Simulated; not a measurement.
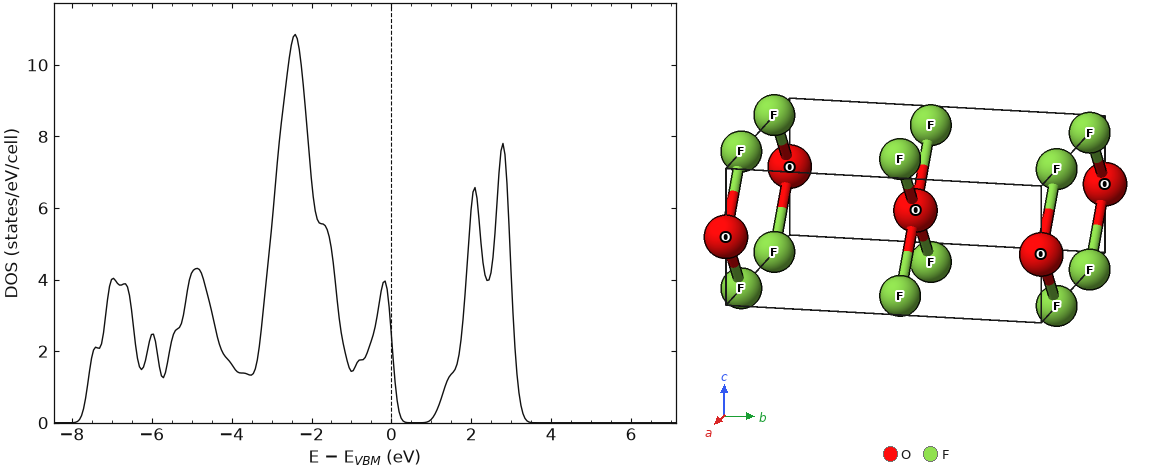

Density of states, beside the structure. Energies are counted from the top of the valence band. The curve is built from the levels of the k mesh with Gaussians 0.3 eV wide, which also blur the band edges.

Input of the run:

```
crystal:
  lattice:
    - [-2.5352453655, 2.8230446031, 2.4674451318]
    - [2.5352453655, -2.8230446031, 2.4674451318]
    - [2.5352453655, 2.8230446031, -2.4674451318]
  atoms:
    - { symbol: O, position: [0.75, 0.75, 0.0] }
    - { symbol: O, position: [0.25, 0.25, 0.0] }
    - { symbol: F, position: [1.0, 0.7589826888, 0.7589826888] }
    - { symbol: F, position: [0.0, 0.2410173112, 0.2410173112] }
    - { symbol: F, position: [0.5, 0.2589826888, 0.7589826888] }
    - { symbol: F, position: [0.5, 0.7410173112, 0.2410173112] }
kpoints:
  mp_grid: { grid: [8, 8, 8] }
  band_path:
    path:
      - [0.0, 0.0, 0.0]
      - [0.5, -0.5, 0.5]
      - [0.4516250666, -0.4516250666, 0.5483749334]
      - [-0.4516250666, 0.4516250666, 0.4516250666]
      - [0.0483749334, 0.9516250666, -0.0483749334]
      - [0.9516250666, 0.0483749334, 0.0483749334]
      - [0.0, 0.0, 0.5]
      - [0.5, 0.5, 0.0]
    npoints: 1
hamiltonian:
  xc: r2scan
  dispersion: rvv10
scf:
  occupations: { method: fermi_dirac, width: 0.03 }
  n_extra_bands: 5
output:
  forces: true
  stress: true
  eigenvalues: true
```

Launched with:
```bash
dft run input.yaml --threads 2 --pin off --max-ram 2211MiB --backend cpu --events-out ev --progress --plain --runs-dir out
```

### Metal or insulator, going by the density of states?

There is a gap; over the k points computed it is 1.14 eV.

### How wide is the upper valence band?

The upper group of valence states starts about 7.6 eV under the valence-band top, with a gap beneath it; it holds about 28 electrons a cell.

### Where is the tallest peak of the filled states in the window?

Within the window shown, the tallest peak of the filled states lies 2.4 eV under the valence-band top, at about 11 states per eV and cell.

Time and hardware: the r2SCAN+rVV10 single point behind this (6 atoms in its input) needed 17 s of wall time on 2 threads of Arm Neoverse V2. The host was shared with other jobs. The program was a development build.
